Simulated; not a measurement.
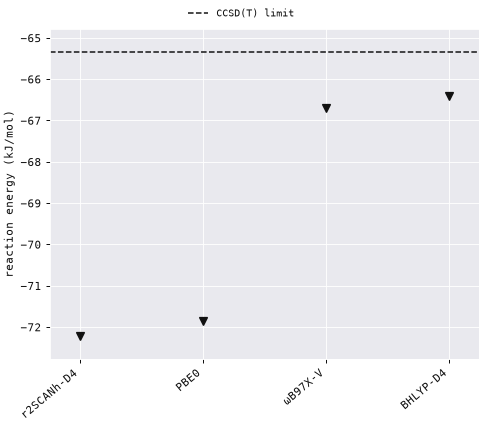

Electronic reaction energy of CH₇BOSSi (OBCS[SiH3]) + H₂S (S) → BH₃SO (OBS) + CH₆SSi (CS[SiH3]) (SMILES in brackets) at several levels (functionals in def2-TZVPP unless a basis is named), isolated molecules at PBE0-D4 triple-zeta geometries, minima by their frequencies, no zero-point or thermal terms. The line is frozen-core CCSD(T) at the basis limit (MP2 extrapolated from triple and quadruple zeta, plus CCSD(T) less MP2 in a smaller set). No dispersion term is added to PBE0.

Question: What do zero-point energy and temperature add?

Answer: Zero-point change 10.3 kJ/mol; at 298.15 K and 1 bar the CCSD(T) limit plus thermal terms gives an enthalpy of reaction of −58.0 and a free energy of −57.9 kJ/mol (harmonic PBE0-D4 modes, ideal gas).

Question: What range do the values span, the line included?

Answer: From −72.2 kJ/mol (r2SCANh-D4) to −65.3 kJ/mol (CCSD(T) limit).

Known limits of this run: one conformer of each flexible molecule.
